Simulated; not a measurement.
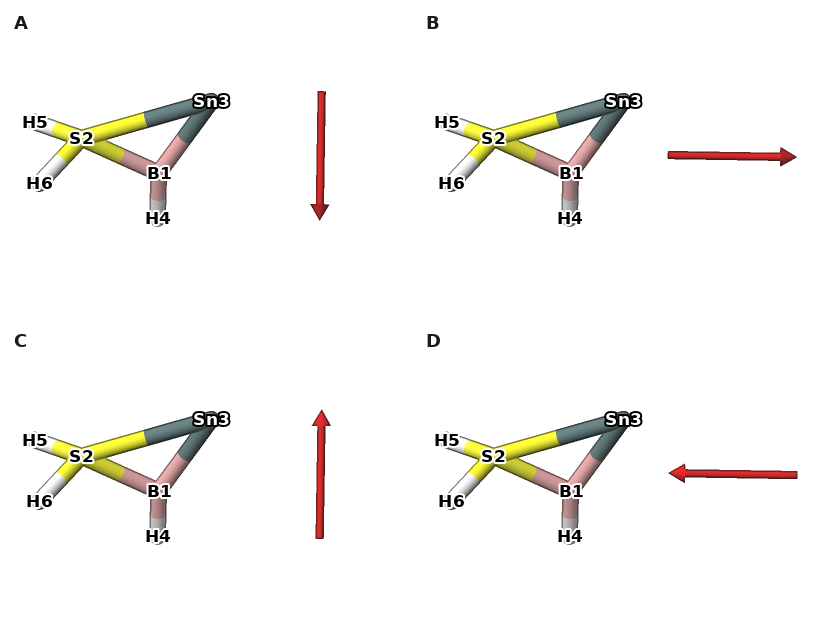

The same molecule four times, each with an arrow. The geometry was computed by an optimisation with PBE0-D4/def2-TZVP. No frequency run is at hand to confirm it as a minimum. Properties computed with RKS PBE0-D4/def2-TZVP, core potentials on Sn.

**Which arrow points along the dipole moment, from the negative to the positive end?**

D. The dipole moment is 2.24 D; it points from the side of Sn3 to the side of H5, H6 (the outermost atoms at the two ends).

Timing: the PBE0-D4/def2-TZVP run behind this (6 atoms in its input) took 18 s on 2 threads of Arm Neoverse V2. The host was shared with other jobs. The program was a development build.
